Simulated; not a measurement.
**Single-point calculation, with input and output: CH$_{3}$F$_{2}$Ga**

- system: CH$_{3}$F$_{2}$Ga, SMILES [CH3][Ga]([F])[F]
- method: r2SCAN/def2-SVP, RKS

The geometry comes from this level: PBE0-D4/def2-TZVP.

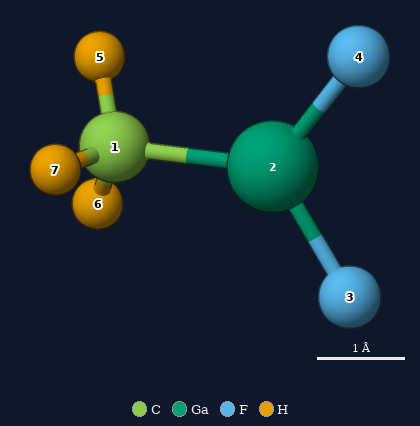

**Figure 1.** The structure as given in the input (ball-and-stick view, seen at a tilt; atoms are numbered from 1 in the order of the input). Sticks mark near contacts. Bond lengths as drawn: C–Ga 1.93 Å, C–H 1.09 Å and F–Ga 1.75 Å.

## Input
```yaml
crystal:
  periodic: [false, false, false]
  atoms:
    - {symbol: C, position_ang: [-0.332500, 0.860400, -0.249800]}
    - {symbol: Ga, position_ang: [0.330500, -0.884100, 0.260900]}
    - {symbol: F, position_ang: [1.366200, -1.190700, 1.634200]}
    - {symbol: F, position_ang: [-0.015100, -2.369900, -0.590900]}
    - {symbol: H, position_ang: [-1.261600, 0.758700, -0.809400]}
    - {symbol: H, position_ang: [-0.494800, 1.471400, 0.637600]}
    - {symbol: H, position_ang: [0.407200, 1.354300, -0.882400]}
basis:
  gaussian:
    orbitals: def2-SVP
hamiltonian:
  xc: {name: r2SCAN}
accuracy: high
output: {orbitals: {seedname: orbitals}}
```

Machine: 1 thread of Arm Neoverse V2, 24 GiB of memory available, shared host.

Run as:
```bash
dft run run.yaml --threads 1 --pin off --max-ram 2610MiB --events-out events.jsonl --progress --plain --runs-dir runs
```

## Output
```
Functional definition: r2SCAN
  name "r2SCAN"
  parameter k0 = 0.174
  parameter k1 = 0.065
  parameter a1 = 4.9479
  exchange = r2scan_x(k0 = k0, k1 = k1, a1 = a1)
  correlation = r2scan_c
1882 factors; integrals over basis functions are off by at most 1.0e-8 eV
mean field evaluation 1: about -58875.5863 eV, gradient 7.1e1 eV
mean field evaluation 2: about -58857.2954 eV, gradient 1.2e2 eV
mean field evaluation 4: about -58885.1881 eV, gradient 6.0e0 eV
mean field evaluation 8: about -58885.2689 eV, gradient 4.3e-2 eV
mean field evaluation 16: about -58885.2689 eV, gradient 7.3e-6 eV
mean field -58885.26891857 eV, -2163.9937188887 hartree, gradient 1.9e-8 eV, S^2 0.000000; 0 other end points of the search recorded, 0 dependent functions left out
reference -58885.26891950 eV, -2163.9937189229 hartree; 29, 29 occupied and 60, 60 virtual orbitals, 1882 factors
Total energy: -58885.26891950 eV, -2163.9937189229 hartree
```

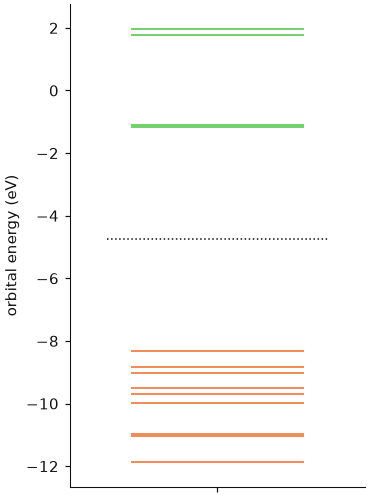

**Figure 2.** Orbital energies near the frontier; the dotted line parts filled from empty levels, and levels within 0.02 eV of each other stand side by side. Highest filled −8.33 eV, lowest empty −1.16 eV, 7.17 eV apart.

## Key numbers

- outcome: converged
- total energy: −2163.993719 hartree
- basis functions: 89
- SCF solution under orbital rotations: stable
- HOMO: −8.33 eV
- LUMO: −1.16 eV
- wall time: 11 s
- peak memory: 0.27 GiB
